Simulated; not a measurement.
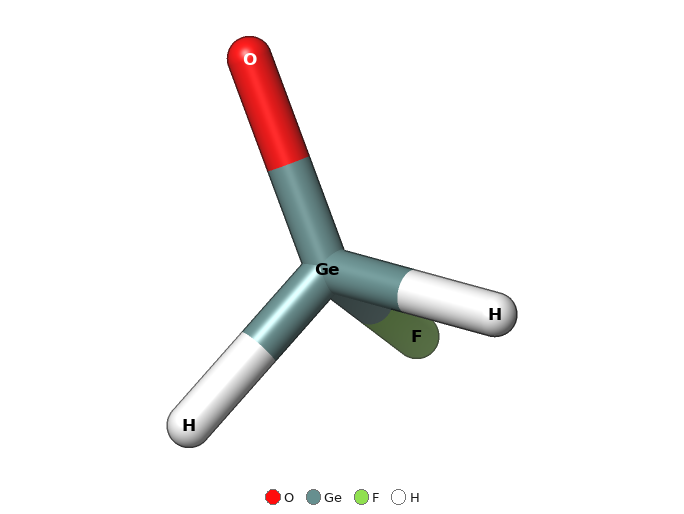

The species has charge −1 and is a spin singlet. The geometry was computed by an optimisation with PBE0-D4/def2-TZVPD. No frequency run is at hand to confirm it as a minimum. Method: RHF-CCSD(T), frozen core/def2-TZVPPD.

**Give the T1 diagnostic at this level.**

0.017.

The CCSD(T)/def2-TZVPPD run behind this (5 atoms in its input) took 52 s of wall time on 2 threads of Intel Xeon Platinum 8259CL. The host was shared, and the program was a development build.
